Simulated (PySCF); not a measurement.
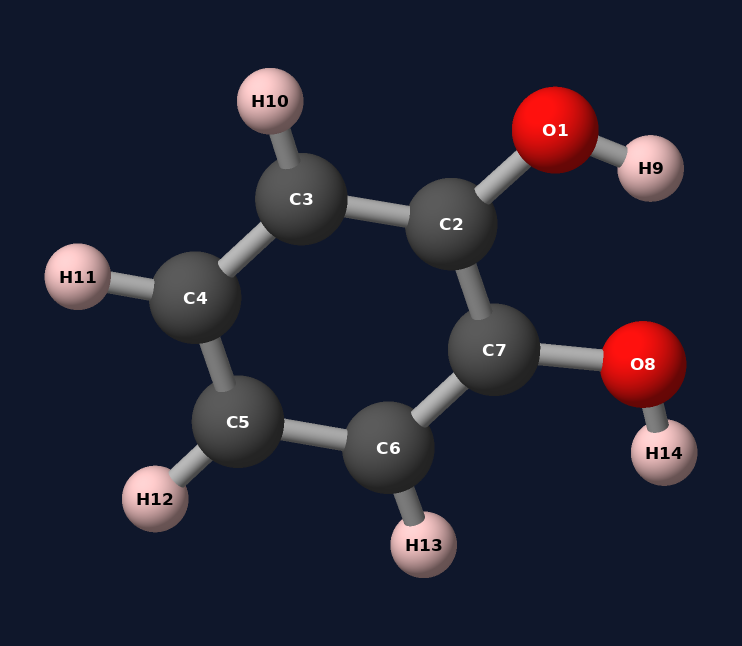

Atoms carry their numbers in the input. The computed structure is the end point of a PBE0-D3(BJ)/def2-SVP optimisation. No frequency run is at hand to confirm it as a minimum.

List the bonds and their lengths.

```
  bond  length (Å)     order
 O1–C2       1.346    single
 O1–H9       0.967    single
 C2–C3       1.391  aromatic
 C2–C7       1.407  aromatic
 C3–C4       1.396  aromatic
C3–H10       1.092    single
 C4–C5       1.392  aromatic
C4–H11       1.092    single
 C5–C6       1.398  aromatic
C5–H12       1.092    single
 C6–C7       1.389  aromatic
C6–H13       1.094    single
 C7–O8       1.361    single
O8–H14       0.962    single
```

The PBE0-D3(BJ)/def2-SVP geometry optimisation behind this (14 atoms in its input) took 45 s of wall time on one thread (processor not recorded).
